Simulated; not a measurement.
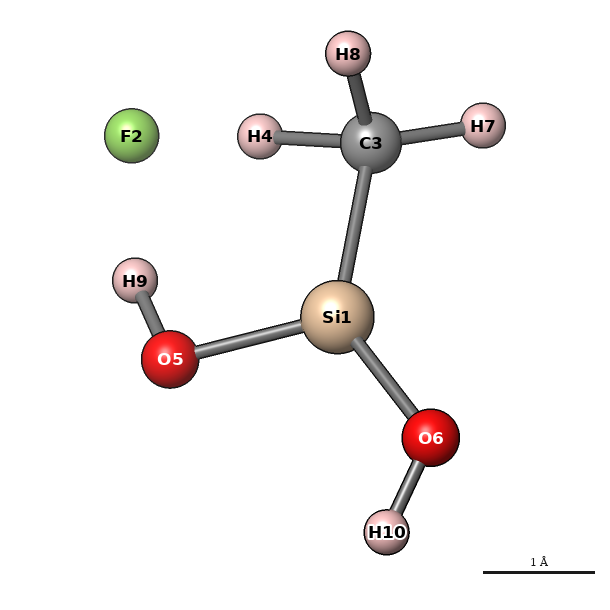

Source: calculation with the program.

Geometry: start.

Find the hydrogen bonds (donors O, N, F, S or Cl) and give their geometry.

| D–H···A | D–H (Å) | H···A (Å) | angle (°) | kind |
| --- | --- | --- | --- | --- |
| O5–H9···F2 | 1.04 | 1.69 | 163 | intermolecular |

Run time: the PBE0-D4/def2-SVP run behind this (10 atoms in its input) needed 47 s on 4 threads of Arm Neoverse V1. The host was shared with other jobs. The program was a development build.
